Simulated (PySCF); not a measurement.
## A study: Cl2F2Si, SMILES `F[Si](F)(Cl)Cl`

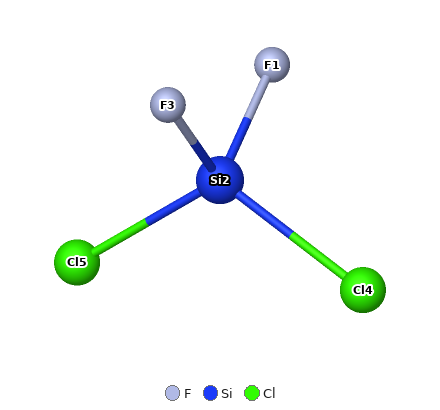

The molecule, with its atoms numbered as below. No frequency check shows the geometry to be a minimum.

Coordinates in Å:

```
F1      -0.0001   -1.2745   -1.2250
Si2      0.0000   -0.2525   -0.0001
F3       0.0001   -1.2745    1.2251
Cl4     -1.6825    0.7787    0.0001
Cl5      1.6824    0.7787   -0.0001
```

## 1. Bonding charge

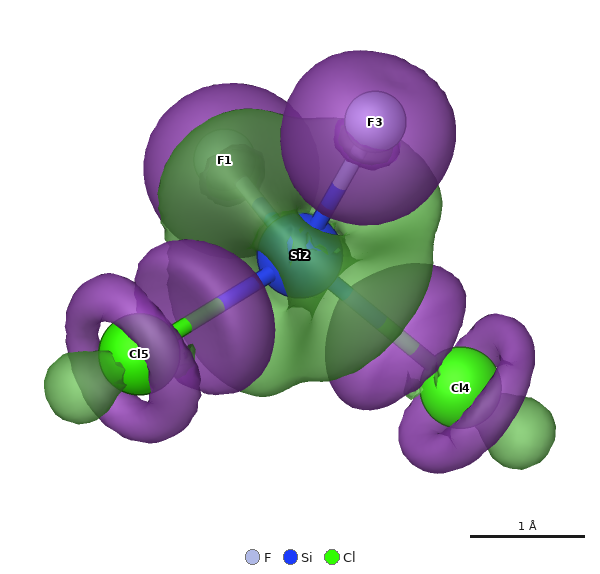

Deformation density (molecule less spherical, spin-averaged free atoms at the same positions), surfaces at ±0.05 e/Å³; purple: gain, green: loss.

Level of theory: ωB97X/def2-TZVP (PySCF), at a geometry from GFN2-xTB.

Question: How much density has each bond gained at its critical point, relative to the free atoms?

Answer: Si2–Cl5 and Si2–Cl4: +0.14 e/Å³ at the bond critical point (bond length 1.97 Å, Mayer order 1.3). F1–Si2 and Si2–F3: +0.10 e/Å³ at the bond critical point (bond length 1.59 Å, Mayer order 1.1); up to 0.6 Å beside the axis the gain reaches +0.37 e/Å³. In all, 1.1 electrons gather in the regions of gain relative to the promolecule. A small or negative value marks a very polar bond, one between electron-rich atoms, whose free-atom densities already overlap strongly, a long bond to a heavier atom, or a closed-shell contact such as a hydrogen bond.

Question: Where do the Hirshfeld charges lie?

Answer: The highest Hirshfeld charge is on Si2 (+0.48 e), the lowest on F1 and F3 (−0.20 e).

## 2. Bond critical points

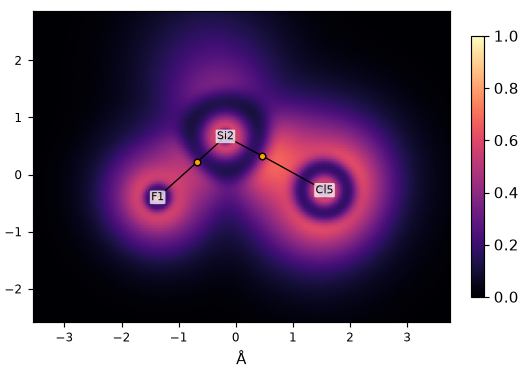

Localised orbital locator (LOL) in the plane of F1, Si2 and Cl5, with bond paths and bond critical points (dots).

Question: What values does LOL take at the bond critical points in this plane?

Answer: Si2–Cl5: about 0.37; F1–Si2: about 0.28. Values above 0.5 mark slow, localised electrons, as in shared pairs; low values at a critical point mark a polar or closed-shell contact whose critical point lies between the shells.

Question: Where along Si2–Cl5 does the critical point lie?

Answer: 0.72 Å from Si2 and 1.25 Å from Cl5.

## 3. Electrostatic potential

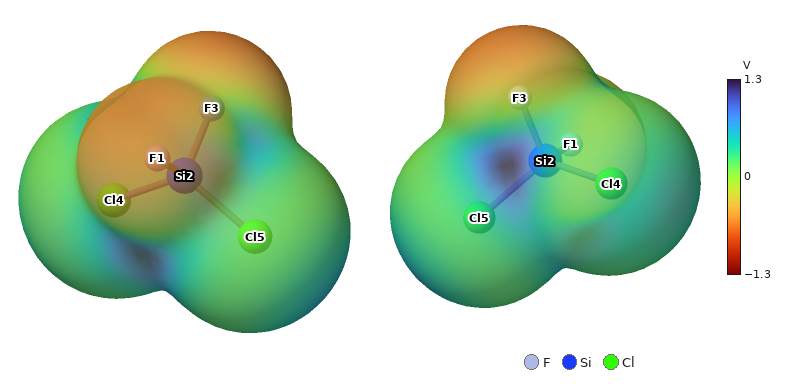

Electrostatic potential on the surface of electron density 0.001 a.u. (back view left, front view right).

Question: Where are the extremes of the potential on the surface?

Answer: Highest: 1.27 V, off the F1–Si2 bond (2.1 Å from its atoms), and at like points elsewhere. Further maxima include 0.72 V, about equally far (2.1 Å) from F1, Si2 and F3; 0.63 V, 2.0 Å from Cl4. Lowest: −0.63 V, 1.6 Å from F3, and at like points elsewhere. Further minima include 0.22 V, 2.1 Å from Cl5, and at like points elsewhere. The surface is sampled at points, so like sites can differ by a few per cent and only the strongest of them is named.

Question: Does Cl4 carry a σ-hole?

Answer: Yes: a local maximum of +0.63 V lies on the extension of the Si2–Cl4 bond.

## 4. In an electric field

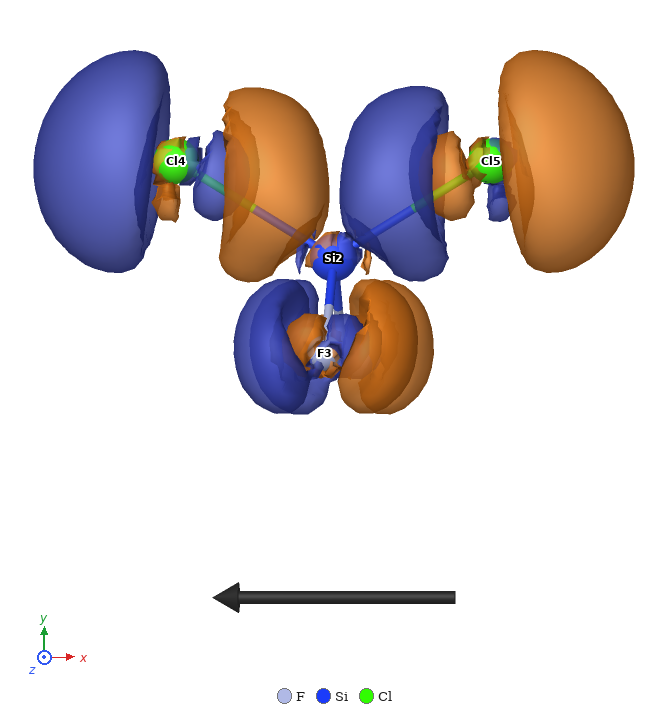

Change of the electron density in a uniform field of 0.21 V/Å along −x (arrow), surfaces at ±0.0015 e/Å³ (orange: gain, blue: loss).

PySCF calculation, ωB97X/def2-TZVP, gas phase; geometry: GFN2-xTB. A basis without diffuse functions makes polarisabilities too small.

The field was applied in both directions; the picture shows the one opposite to the script's first.

Question: How large is the response?

Answer: The induced dipole is 0.52 D (along the field); α along this axis, from the fields in both directions, is 52 bohr³ (7.6 Å³).

## 5. Removing or adding an electron

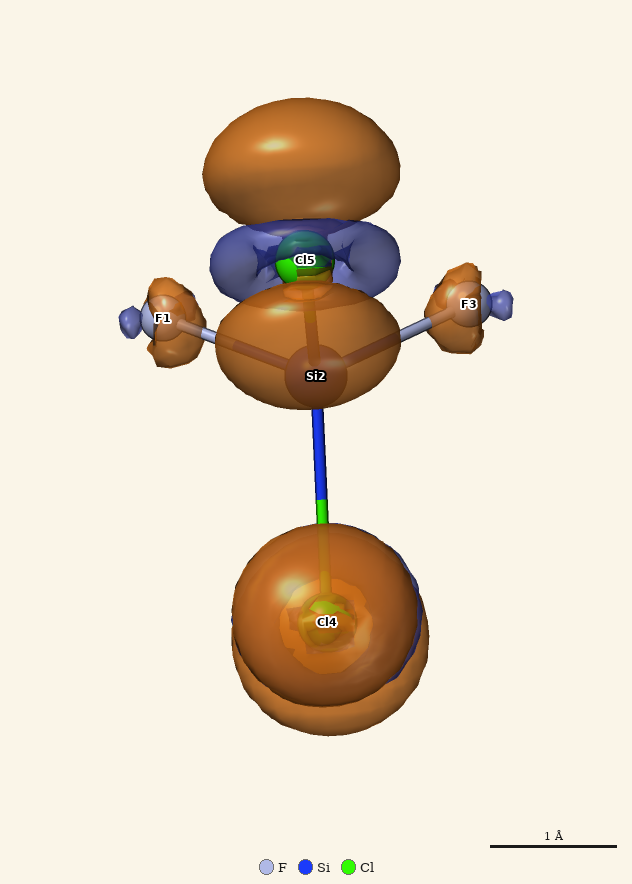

Fukui function f⁻ = ρ(N) − ρ(N−1) at fixed geometry, surfaces at ±0.04 e/Å³ (orange positive, blue negative).

Question: Which atoms respond most to the removal of an electron?

Answer: f⁻ (Hirshfeld-condensed) is largest on Cl4 and Cl5 (0.40 each); the vertical ionisation energy is 12.88 eV (the stability of the cation's solution wasn't checked). Condensed values hint at sites of electrophilic attack but needn't mark the atom that reacts. Orbital relaxation makes it negative in places (0.14 e in all).

| atom | f⁻ | charge |
| --- | --- | --- |
| F1 | +0.05 | −0.20 |
| Si2 | +0.09 | +0.48 |
| F3 | +0.05 | −0.20 |
| Cl4 | +0.40 | −0.05 |
| Cl5 | +0.40 | −0.05 |

The PySCF runs shown took 20 s, 47 s and 71 s on 1 thread of Arm Neoverse V1, on a shared host.
